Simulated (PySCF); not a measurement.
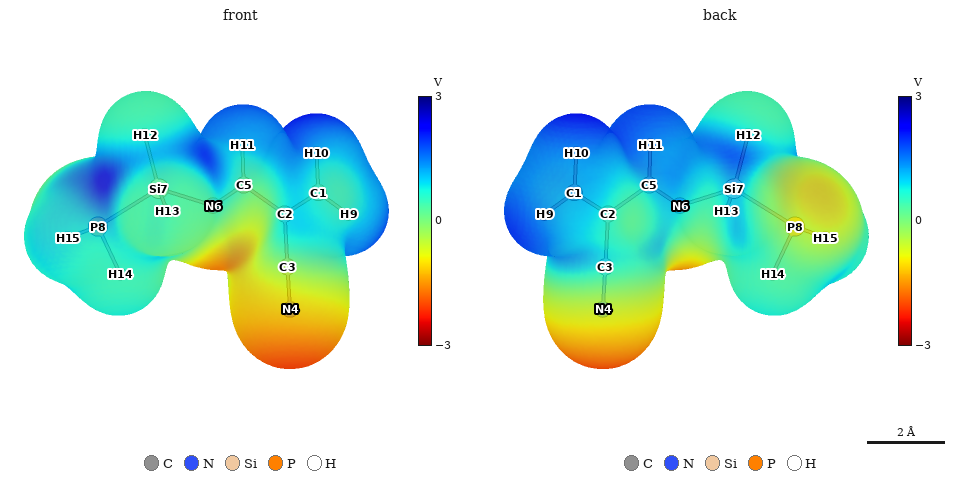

*C₄H₇N₂PSi (SMILES C=C(C#N)/C=N/[SiH2]P). The molecular electrostatic potential painted on the density surface at 0.004 e/bohr³, seen from the front and from behind; red is negative and blue positive.*

Geometry: GFN2-xTB.

The calculation used PBE0/pcSseg-1, SCF density, gas phase, non-relativistic in PySCF 2.14.0.

Input

```
{"job": {"kind": "nmr", "xc": "PBE0", "basis": "pcSseg-1"}, "charge": 0, "multiplicity": 1}
C     -2.976087    -0.665175    -0.597394
C     -1.878020     0.004218    -0.222841
C     -1.879671     1.424810    -0.186643
N     -1.895239     2.569126    -0.170347
C     -0.634750    -0.668780     0.150318
N      0.376770    -0.022659     0.522867
Si     2.003740    -0.361169     0.909880
P      3.084527     0.318897    -0.941724
H     -3.884744    -0.155889    -0.870738
H     -2.982455    -1.741998    -0.636738
H     -0.672086    -1.762958     0.079252
H      2.418013    -1.751451     1.147619
H      2.219932     0.472097     2.089338
H      2.505884     1.572956    -0.974551
H      4.189772     0.775966    -0.248421
```

Run with:

```sh
OMP_NUM_THREADS=1 python probes_run.py task.json out
```

Which sites attract a positive test charge, and which a negative one?

Answer. A positive charge is drawn to the negative regions and a negative charge to the positive ones. The most negative region (about −2.0 V, or −46 kcal/mol for a unit charge) lies over N4, the most positive (about +2.1 V, or +48 kcal/mol for a unit charge) over Si7 and H10. N4 is a likely acceptor of a hydrogen bond.

How polar is the molecule by this calculation?

Answer. Its dipole moment is 4.35 D.

The PBE0/pcSseg-1 NMR shielding run behind this (15 atoms in its input) needed 75 s (wall time) on one thread of Arm Neoverse N1, with a peak memory of 0.82 GiB. The host was shared with other jobs.
